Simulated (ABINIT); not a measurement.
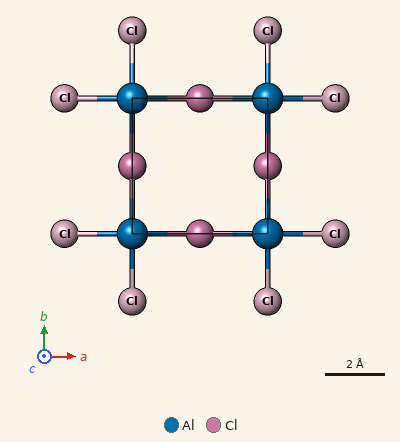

Fig. 1: The structure as given in the input (ball-and-stick view of the cell of the calculation, along the c axis; neighbours outside the cell are drawn fainter). An atom can appear more than once, as a periodic image. Near neighbours in the periodic cell (some may lie outside the picture): Al has 4 Cl at 2.39 Å; Cl has 2 Al at 2.39 Å.

Run report: AlCl2, phonons q calculation (part 1 of 2)

The run: phonons q calculation of AlCl2 (P4mm, 3 atoms in the cell). Method and program: Kohn-Sham DFT of a periodic cell, PBE with D3, PseudoDojo NC SR PBE v0.4.1 standard, no spin polarisation (ABINIT 10.8.3).

The structure was built on a prototype by a generator; it need not be a known phase.

## Log
```
.Version 10.8.3 of ABINIT
 DATASET    1 : space group P4 m m (# 99); Bravais tP (primitive tetrag.)
================================================================================
 Values of the parameters that define the memory need for DATASET  1.
     intxc =       0    ionmov =       0      iscf =       7    lmnmax =       6
     lnmax =       6     mgfft =      40  mpssoang =       3    mqgrid =    3001
     natom =       3  nloc_mem =       1    nspden =       1   nspinor =       1
    nsppol =       1      nsym =       8    n1xccc =    2501    ntypat =       2
    occopt =       3   xclevel =       2
       mpw =        2695          nfft =       51200          nkpt =           6
================================================================================
================================================================================

 DATASET    2 : space group P4 m m (# 99); Bravais tP (primitive tetrag.)
================================================================================
 Values of the parameters that define the memory need for DATASET  2 (RF).
     intxc =       0      iscf =       7    lmnmax =       6     lnmax =       6
     mgfft =      40  mpssoang =       3    mqgrid =    3001     natom =       3
  nloc_mem =       1    nspden =       1   nspinor =       1    nsppol =       1
      nsym =       8    n1xccc =    2501    ntypat =       2    occopt =       3
   xclevel =       2
      nfft =       51200          nkpt =          64
================================================================================
================================================================================

--------------------------------------------------------------------------------
------------- Echo of variables that govern the present computation ------------
--------------------------------------------------------------------------------
 -outvars: echo values of preprocessed input variables --------
            acell      8.7428908590E+00  8.7428908590E+00  7.1282487081E+00 Bohr
              amu      2.69815390E+01  3.54527000E+01
             ecut      2.20000000E+01 Hartree
           getwfk1          0
           getwfk2          1
              ixc          11
           jdtset        1    2
                       outvar_i_n : Printing only first  50 k-points.
           kptopt1          1
           kptopt2          3
         kptrlatt        4    0    0      0    4    0      0    0    4
          kptrlen      2.85129948E+01
            natom           3
            nband1         17
            nband2         17
           nbdbuf1          4
           nbdbuf2          2
           ndtset           2
            ngfft          40      40      32
             nkpt1          6
             nkpt2         64
            nline           6
             nqpt1          0
             nqpt2          1
            nstep          80
             nsym           8
           ntypat           2
                       prtocc : prtvol=0, do not print more k-points.
           occopt           3
        optdriver1          0
        optdriver2          1
           prtden           0
        prtebands           0
           prteig           0
            prtwf1          1
            prtwf2          0
              qpt1     0.00000000E+00  0.00000000E+00  0.00000000E+00
              qpt2     5.00000000E-01  5.00000000E-01  5.00000000E-01
           rfphon1          0
           rfphon2          1
           shiftk      5.00000000E-01  5.00000000E-01  5.00000000E-01
          spgroup          99
           tolvrs1     1.00000000E-15
           tolvrs2     1.00000000E-11
           tolwfr1     1.00000000E-14
           tolwfr2     0.00000000E+00
           tsmear      1.83746611E-03 Hartree
            typat      1  2  2
           vdw_xc           6
                       outvars : Printing only first  50 k-points.
           xangst      0.0000000000E+00  0.0000000000E+00  1.9653975749E+00
                       2.3132692984E+00  0.0000000000E+00  1.3655690766E+00
                       0.0000000000E+00  2.3132692984E+00  1.3655690766E+00
            xcart      0.0000000000E+00  0.0000000000E+00  3.7140631451E+00
                       4.3714454295E+00  0.0000000000E+00  2.5805515608E+00
                       0.0000000000E+00  4.3714454295E+00  2.5805515608E+00
             xred      0.0000000000E+00  0.0000000000E+00  5.2103445000E-01
                       5.0000000000E-01  0.0000000000E+00  3.6201761000E-01
                       0.0000000000E+00  5.0000000000E-01  3.6201761000E-01
            znucl       13.00000   17.00000

================================================================================

 chkinp: Checking input parameters for consistency, jdtset=   1.

 chkinp: Checking input parameters for consistency, jdtset=   2.

================================================================================
== DATASET  1 ==================================================================

--- !DatasetInfo
iteration_state: {dtset: 1, }
dimensions: {natom: 3, nkpt: 6, mband: 17, nsppol: 1, nspinor: 1, nspden: 1, mpw: 2695, }
cutoff_energies: {ecut:  22.0, pawecutdg:  -1.0, }
electrons: {nelect:   1.70000000E+01, charge:   0.00000000E+00, occopt:   3.00000000E+00, tsmear:   1.83746611E-03, }
meta: {optdriver: 0, ionmov: 0, optcell: 0, iscf: 7, paral_kgb: 0, }
...

 Exchange-correlation functional for the present dataset will be:
  GGA: Perdew-Burke-Ernzerhof functional - ixc=11
  J.P.Perdew, K.Burke, M.Ernzerhof, PRL 77, 3865 (1996)

 Real(R)+Recip(G) space primitive vectors, cartesian coordinates (Bohr,Bohr^-1):
 R(1)=  8.7428909  0.0000000  0.0000000  G(1)=  0.1143786  0.0000000  0.0000000
 R(2)=  0.0000000  8.7428909  0.0000000  G(2)=  0.0000000  0.1143786  0.0000000
 R(3)=  0.0000000  0.0000000  7.1282487  G(3)=  0.0000000  0.0000000  0.1402869
 Unit cell volume ucvol=  5.4487008E+02 bohr^3
 Angles (23,13,12)=  9.00000000E+01  9.00000000E+01  9.00000000E+01 degrees

 getcut: wavevector=  0.0000  0.0000  0.0000  ngfft=  40  40  32
         ecut(hartree)=     22.000   => boxcut(ratio)=   2.12613

--- Pseudopotential description ------------------------------------------------
- pspini: atom type   1  psp file is ./Al.upf
  13.00000   3.00000  171031                  znucl, zion, pspdat
12 -101130 2 -1 1876                          pspcod,pspxc,lmax,lloc,mmax
     nproj     2     2     2

- pspini: atom type   2  psp file is ./Cl.upf
  17.00000   7.00000  171031                  znucl, zion, pspdat
12 -101130 2 -1 1028                          pspcod,pspxc,lmax,lloc,mmax
     nproj     2     2     2

   3.79727908E+02                                ecore*ucvol(ha*bohr**3)
--------------------------------------------------------------------------------

================================================================================

--- !BeginCycle
iteration_state: {dtset: 1, }
solver: {iscf: 7, nstep: 80, nline: 6, wfoptalg: 0, }
tolerances: {tolwfr: 1.00E-14, tolvrs: 1.00E-15, }
...

     iter   Etot(hartree)      deltaE(h)  residm     vres2
 ETOT  1  -35.181126839532    -3.518E+01 1.439E-02 7.436E+01
 ETOT  2  -35.205734176161    -2.461E-02 8.076E-07 4.714E+00
 ETOT  3  -35.206977331390    -1.243E-03 2.352E-05 1.377E+00
 ETOT  4  -35.207120971446    -1.436E-04 5.256E-06 9.531E-02
 ETOT  5  -35.207127744248    -6.773E-06 5.721E-07 3.381E-03
 ETOT  6  -35.207127928225    -1.840E-07 2.162E-08 1.426E-04
 ETOT  7  -35.207127951012    -2.279E-08 1.296E-09 8.420E-06
 ETOT  8  -35.207127952487    -1.475E-09 4.723E-11 1.986E-07
 ETOT  9  -35.207127952516    -2.821E-11 1.452E-12 5.473E-09
 ETOT 10  -35.207127952517    -1.194E-12 1.666E-14 2.145E-10
 ETOT 11  -35.207127952516     4.405E-13 7.493E-15 1.364E-11
 ETOT 12  -35.207127952516     2.274E-13 7.831E-15 1.510E-12
 ETOT 13  -35.207127952516     1.350E-13 8.017E-15 5.371E-14
 ETOT 14  -35.207127952515     5.542E-13 8.046E-15 4.834E-16

 At SCF step   14  max residual=  8.05E-15 < tolwfr=  1.00E-14 AND vres2   =  4.83E-16 < tolvrs=  1.00E-15 =>converged.

 Cartesian components of stress tensor (hartree/bohr^3)
  sigma(1 1)= -3.78449583E-06  sigma(3 2)=  0.00000000E+00
  sigma(2 2)= -3.78449583E-06  sigma(3 1)=  0.00000000E+00
  sigma(3 3)=  7.95072697E-05  sigma(2 1)=  0.00000000E+00

--- !ResultsGS
iteration_state: {dtset: 1, }
comment   : Summary of ground state results
lattice_vectors:
- [  8.7428909,   0.0000000,   0.0000000, ]
- [  0.0000000,   8.7428909,   0.0000000, ]
- [  0.0000000,   0.0000000,   7.1282487, ]
lattice_lengths: [   8.74289,    8.74289,    7.12825, ]
lattice_angles: [ 90.000,  90.000,  90.000, ] # degrees, (23, 13, 12)
lattice_volume:   5.4487008E+02
convergence: {deltae:  5.542E-13, res2:  4.834E-16, residm:  8.046E-15, diffor: null, }
etotal    :  -3.52071280E+01
entropy   :   0.00000000E+00
fermie    :   8.04825596E-02
cartesian_stress_tensor: # hartree/bohr^3
- [ -3.78449583E-06,   0.00000000E+00,   0.00000000E+00, ]
- [  0.00000000E+00,  -3.78449583E-06,   0.00000000E+00, ]
- [  0.00000000E+00,   0.00000000E+00,   7.95072697E-05, ]
pressure_GPa:  -7.0550E-01
xred      :
- [  0.0000E+00,   0.0000E+00,   5.2103E-01, Al]
- [  5.0000E-01,   0.0000E+00,   3.6202E-01, Cl]
- [  0.0000E+00,   5.0000E-01,   3.6202E-01, Cl]
cartesian_forces: # hartree/bohr
- [ -0.00000000E+00,  -0.00000000E+00,  -4.83172508E-03, ]
- [ -0.00000000E+00,  -0.00000000E+00,   2.41586254E-03, ]
- [ -0.00000000E+00,  -0.00000000E+00,   2.41586254E-03, ]
force_length_stats: {min:   2.41586254E-03, max:   4.83172508E-03, mean:   3.22115005E-03, }
...

 Integrated electronic density in atomic spheres:
 ------------------------------------------------
 Atom  Sphere_radius  Integrated_density
    1        2.00000          0.78266125
    2        2.00000          5.06757523
    3        2.00000          5.06757523
================================================================================

 ----iterations are completed or convergence reached----

 Mean square residual over all n,k,spin=   33.490E-16; max=  80.461E-16
 reduced coordinates (array xred) for    3 atoms
       0.000000000000      0.000000000000      0.521034450000
       0.500000000000      0.000000000000      0.362017610000
       0.000000000000      0.500000000000      0.362017610000
 rms dE/dt=  1.4061E-02; max dE/dt=  3.4433E-02; dE/dt below (all hartree)
    1       0.000000000000      0.000000000000      0.034433305392
    2       0.000000000000      0.000000000000     -0.017229301669
    3       0.000000000000      0.000000000000     -0.017229301669

 cartesian coordinates (angstrom) at end:
    1      0.00000000000000     0.00000000000000     1.96539757490199
    2      2.31326929842813     0.00000000000000     1.36556907660485
    3      0.00000000000000     2.31326929842813     1.36556907660485

 cartesian forces (hartree/bohr) at end:
    1     -0.00000000000000    -0.00000000000000    -0.00483172507731
    2     -0.00000000000000    -0.00000000000000     0.00241586253866
    3     -0.00000000000000    -0.00000000000000     0.00241586253866
 frms,max,avg= 1.9725435E-03 4.8317251E-03   0.000E+00  0.000E+00  1.183E-06 h/b

 cartesian forces (eV/Angstrom) at end:
    1     -0.00000000000000    -0.00000000000000    -0.24845729312105
    2     -0.00000000000000    -0.00000000000000     0.12422864656052
    3     -0.00000000000000    -0.00000000000000     0.12422864656052
 frms,max,avg= 1.0143227E-01 2.4845729E-01   0.000E+00  0.000E+00  6.083E-05 e/A
 length scales=  8.742890859000  8.742890859000  7.128248708100 bohr
              =  4.626538596856  4.626538596856  3.772106767416 angstroms
 Fermi (or HOMO) energy (hartree) =   0.08048   Average Vxc (hartree)=  -0.29130
 Eigenvalues (hartree) for nkpt=   6  k points:
 kpt#   1, nband= 17, wtk=  0.12500, kpt=  0.1250  0.1250  0.1250 (reduced coord)
  -0.52993   -0.49364   -0.16680   -0.13938   -0.07746   -0.04780   -0.03436   -0.02333
   0.02763    0.19307    0.27408    0.30457    0.31474    0.33335    0.39512    0.40877
   0.44258
      occupation numbers for kpt#   1
   2.00000    2.00000    2.00000    2.00000    2.00000    2.00000    2.00000    2.00000
   2.00000    0.00000    0.00000    0.00000    0.00000    0.00000    0.00000    0.00000
   0.00000
 prteigrs : prtvol=0 or 1, do not print more k-points.

--- !EnergyTerms
iteration_state     : {dtset: 1, }
comment             : Components of total free energy in Hartree
kinetic             :  1.19544041657434E+01
hartree             :  7.19910767414824E+00
xc                  : -1.00007152185790E+01
Ewald energy        : -2.45441438590787E+01
psp_core            :  6.96914593800633E-01
local_psp           : -2.53055565470832E+01
non_local_psp       :  4.80641002823512E+00
VdWaals_dft_d       : -1.28470229918746E-02
internal            : -3.52064261858054E+01
'-kT*entropy'       : -7.01766709987349E-04
total_energy        : -3.52071279525154E+01
total_energy_eV     : -9.58034757327571E+02
band_energy         : -3.04258685533434E+00
...

 Cartesian components of stress tensor (hartree/bohr^3)
  sigma(1 1)= -3.78449583E-06  sigma(3 2)=  0.00000000E+00
  sigma(2 2)= -3.78449583E-06  sigma(3 1)=  0.00000000E+00
  sigma(3 3)=  7.95072697E-05  sigma(2 1)=  0.00000000E+00

-Cartesian components of stress tensor (GPa)         [Pressure= -7.0550E-01 GPa]
- sigma(1 1)= -1.11343712E-01  sigma(3 2)=  0.00000000E+00
- sigma(2 2)= -1.11343712E-01  sigma(3 1)=  0.00000000E+00
- sigma(3 3)=  2.33918463E+00  sigma(2 1)=  0.00000000E+00

================================================================================
== DATASET  2 ==================================================================

--- !DatasetInfo
iteration_state: {dtset: 2, }
dimensions: {natom: 3, nkpt: 64, mband: 17, nsppol: 1, nspinor: 1, nspden: 1, mpw: 2695, }
cutoff_energies: {ecut:  22.0, pawecutdg:  -1.0, }
electrons: {nelect:   1.70000000E+01, charge:   0.00000000E+00, occopt:   3.00000000E+00, tsmear:   1.83746611E-03, }
meta: {optdriver: 1, rfphon: 1, }
...

 mkfilename : getwfk/=0, take file _WFK from output of DATASET   1.

 Exchange-correlation functional for the present dataset will be:
  GGA: Perdew-Burke-Ernzerhof functional - ixc=11
  J.P.Perdew, K.Burke, M.Ernzerhof, PRL 77, 3865 (1996)

 Real(R)+Recip(G) space primitive vectors, cartesian coordinates (Bohr,Bohr^-1):
 R(1)=  8.7428909  0.0000000  0.0000000  G(1)=  0.1143786  0.0000000  0.0000000
 R(2)=  0.0000000  8.7428909  0.0000000  G(2)=  0.0000000  0.1143786  0.0000000
 R(3)=  0.0000000  0.0000000  7.1282487  G(3)=  0.0000000  0.0000000  0.1402869
 Unit cell volume ucvol=  5.4487008E+02 bohr^3
 Angles (23,13,12)=  9.00000000E+01  9.00000000E+01  9.00000000E+01 degrees
 setup1 : take into account q-point for computing boxcut.

 getcut: wavevector=  0.5000  0.5000  0.5000  ngfft=  40  40  32
         ecut(hartree)=     22.000   => boxcut(ratio)=   2.06112
```

The ABINIT run behind this needed 13 min (wall time) on one thread of Intel Xeon Platinum 8259CL (Skylake/Cascade Lake). The command was `abinit run.abi > log 2>&1`. The host was shared, so the time is rough.
